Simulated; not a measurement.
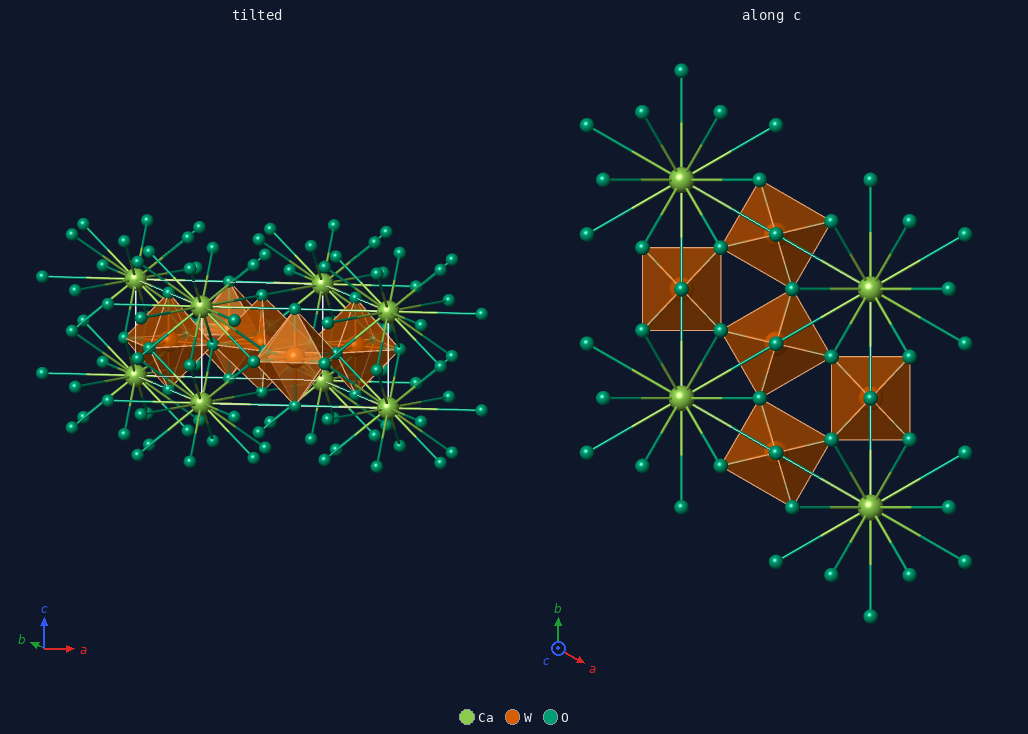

The figure gives a polyhedral picture of the atoms, viewed slightly off an axis and along the c axis. Lines trace the edges of the conventional unit cell. Some atoms of the next cells are drawn as well.

CaW$_{3}$O$_{9}$, space group P6/mmm (No. 191), a = 7.424 Å, b = 7.424 Å, c = 3.826 Å, α = 90.00°, β = 90.00°, γ = 120.00°. The starting point was a structure type filled with these elements by a generator (whether the compound takes this form wasn't checked). Earlier steps of the study may have refined or changed the cell and positions. It went into a calculation with the program.

This one geometry was computed with an electronic-structure code (DFT, plane waves, PAW) at three levels of theory: PBE+U (U_eff = 6.20 eV on W d), PBE and r2SCAN.

Which level gives the highest pressure at this volume, and what does that say about its equilibrium volume?

Answer. Highest: PBE+U (U_eff = 6.20 eV on W d) (1.2 GPa), which points to the largest equilibrium volume. Lowest, with the smallest volume: r2SCAN (-4.9 GPa). Levels within 0.5 GPa of each other can't be told apart.

How does the band gap change with the level of theory?

Answer. All levels give a metal.

Collect the results in a table.

Answer.
| level | cutoff (eV) | k-mesh of the run's cell | gap (eV) | pressure (GPa) |
| --- | --- | --- | --- | --- |
| PBE+U (U_eff = 6.20 eV on W d) | 420 | 6×6×10 | metal | 1.2 |
| PBE | 420 | 6×6×10 | metal | 0.0 |
| r2SCAN | 500 | 6×6×10 | metal | -4.9 |

Gaps are taken on the k-mesh, the band path or extra points of each run.

Wall times with 13 atoms in the input: PBE single point, 2.8 min; PBE+U single point, 3.6 min; r2SCAN single point, 5 min. They ran on one thread of Arm Neoverse V1. Launch command: `dft run input.yaml --threads 1 --pin off --max-ram 2560MiB --backend cpu --events-out ev --progress --plain --runs-dir out`. This isn't a like-for-like benchmark. The hosts were shared, and the program was a development build.
